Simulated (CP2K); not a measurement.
# N 1s spectrum of 2-methylimidazole

The N K edge of one free molecule of 2-methylimidazole (C₄H₆N₂), computed by linear-response time-dependent DFT in CP2K (PBE with 45 % exact exchange, aug-cc-pVDZ basis) at a relaxed geometry; the core level is corrected by the GW2X method. Each line is drawn as a Gaussian of 0.4 eV full width. Dashed lines mark the ionisation thresholds.

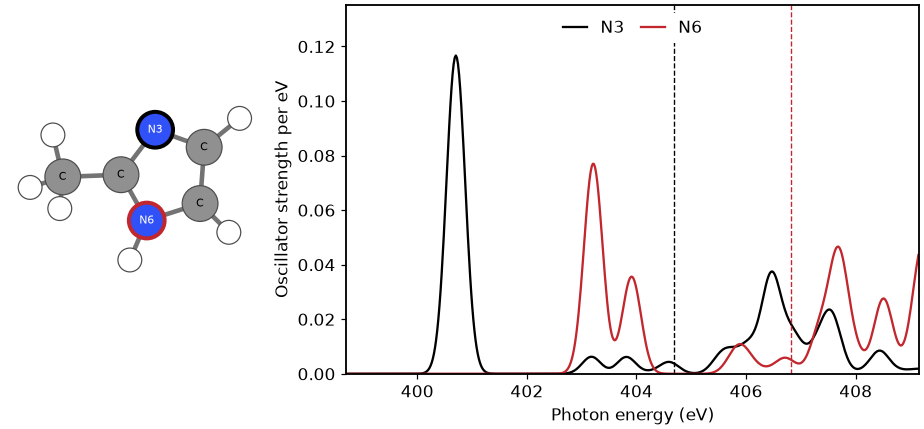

The first maxima lie at 400.7 eV for N3 (bonded to two C) and 403.2 eV for N6 (bonded to two C and H). The level of N6 is the deepest: its ionisation energy, 406.8 eV, exceeds that of N3 by 2.1 eV. Vibrations are left out, and the scale can be off by about 1 eV. Above the threshold the continuum is cut into single lines by the finite basis, so their positions mean little.

The run (CP2K, core-level spectrum, PBEh(45%), all-electron, C4H6N2, 12 atoms, basis aug-cc-pVDZ) took 25 s on 2 threads of Arm Neoverse V2, shared host.
